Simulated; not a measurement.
**Hf2SiO6: one candidate of a structure search**

Where does this trial cell of Hf2SiO6 go when cell and atoms are let free?

Computed with an electronic-structure code (DFT PBE, scalar-relativistic, plane waves, PAW, unless a step's input says otherwise).

### Step 1. The structure to begin with

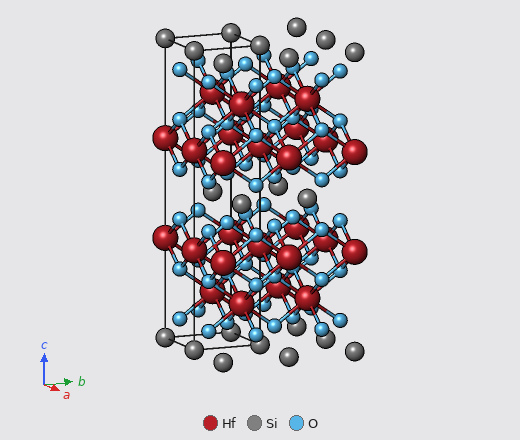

Start, viewed slightly off an axis; hafnium red, silicon grey, oxygen blue. 2×2×1 cells are drawn. Atoms on the faces are drawn again on the opposite ones. The cell drawn here is the conventional one.

Coordinates:

```cif
data_structure
_symmetry_space_group_name_H-M 'P 1'
_symmetry_Int_Tables_number 1
_cell_length_a 8.3093
_cell_length_b 8.3093
_cell_length_c 8.3093
_cell_angle_alpha 154.158
_cell_angle_beta 154.158
_cell_angle_gamma 36.870
_cell_volume 108.85
loop_
_atom_site_label
_atom_site_type_symbol
_atom_site_fract_x
_atom_site_fract_y
_atom_site_fract_z
_atom_site_occupancy
Hf1 Hf 0.66667 0.66667 0.00000 1
Hf2 Hf 0.33333 0.33333 0.00000 1
Si1 Si 0.00000 0.00000 0.00000 1
O1 O 0.08333 0.58333 0.50000 1
O2 O 0.75000 0.25000 0.50000 1
O3 O 0.41667 0.91667 0.50000 1
O4 O 0.25000 0.75000 0.50000 1
O5 O 0.91667 0.41667 0.50000 1
O6 O 0.58333 0.08333 0.50000 1
```

The start is an ordering of an alloy on its end members' structure types: elements ordered on the sites of the HfO2 type, Hf/Si on Hf (I4/mmm, No. 139).

### Step 2. A first look at the guess

input.yaml

```yaml
crystal:
  lattice:
    - [-1.85800636, 1.85800636, 7.88285336]
    - [1.85800636, -1.85800636, 7.88285336]
    - [1.85800636, 1.85800636, -7.88285336]
  atoms:
    - { symbol: Hf, position: [0.66666667, 0.66666667, 0.0] }
    - { symbol: Hf, position: [0.33333333, 0.33333333, 0.0] }
    - { symbol: Si, position: [0.0, 0.0, 0.0] }
    - { symbol: O, position: [0.08333333, 0.58333333, 0.5] }
    - { symbol: O, position: [0.75, 0.25, 0.5] }
    - { symbol: O, position: [0.41666667, 0.91666667, 0.5] }
    - { symbol: O, position: [0.25, 0.75, 0.5] }
    - { symbol: O, position: [0.91666667, 0.41666667, 0.5] }
    - { symbol: O, position: [0.58333333, 0.08333333, 0.5] }
basis:
  ecutwfc: 420
kpoints:
  mp_grid: { grid: [6, 6, 6] }
hamiltonian:
  xc: pbe
scf:
  occupations: { method: gaussian, width: 0.1 }
  lower_state_search: "off"
output:
  forces: true
  stress: true
  eigenvalues: true
```

On the command line:

```
> dft run input.yaml --threads 1 --pin off --max-ram 2560MiB --backend cpu --events-out ev --progress --plain --runs-dir out
```

The program printed, cut to the lines that bear on the results:

```text
[...]
SCF converged after 8 iterations
Free energy (F): -35490.077885 eV
[...]
E sigma→0 (E₀):  -35490.076876 eV
Entropy (-TS):   -0.002017 eV (-0.224 meV/atom)
Fermi energy:    11.177465 eV
[...]
--- Forces (eV/Å), atoms counted from 1 ---
  atom   1  Hf     0.00000000     0.00000000    -0.21933749
  atom   2  Hf    -0.00000000     0.00000000     0.21933749
  atom   3  Si    -0.00000000     0.00000000     0.00000000
  atom   4  O      0.00000000     0.00000000    -0.75488146
  atom   5  O      0.00000000     0.00000000     0.00000000
  atom   6  O      0.00000000     0.00000000     0.75488146
  atom   7  O      0.00000000     0.00000000     0.00000000
  atom   8  O      0.00000000    -0.00000000     0.75488146
[...]
--- Stress (GPa, compression-positive) ---
      -25.448711       0.000000       0.000000
        0.000000     -25.448711       0.000000
        0.000000       0.000000     -27.142607
  P = ⅓ Tr σ = -26.0133 GPa (-260.133 kbar)
--- Band table (eV; the first three rows and the last of 30) ---
[...]
```

It took 12 s on 1 thread of Intel Xeon at 2.70GHz, shared host; peak memory 0.47 GiB.

From the probe: pressure -26.0 GPa, largest force 0.75 eV/Å, gap on this mesh none (metal). A guess like this is first relaxed loosely on the coarse mesh.

[end of part 1 of 3]
